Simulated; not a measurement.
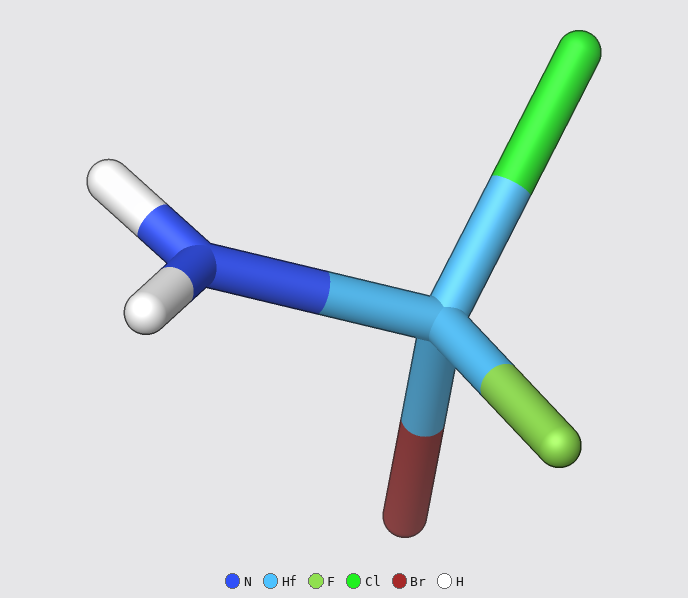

Charge 0, singlet. Computed geometry: PBE-D4/def2-SVP optimisation. No frequency run is at hand to confirm it as a minimum. Method: RKS PBE-D4/def2-SVP, core potentials on Hf.

Question: Give the dipole moment at this level.

Answer: 2.95 D.

Question: Give the dispersion correction at this level.

Answer: −16.8 kJ/mol.

Time and hardware: a run of the calculation behind this (7 atoms in its input) took 45 s of wall time on 4 threads of Arm Neoverse V1. The host was shared with other jobs. The program was a development build.
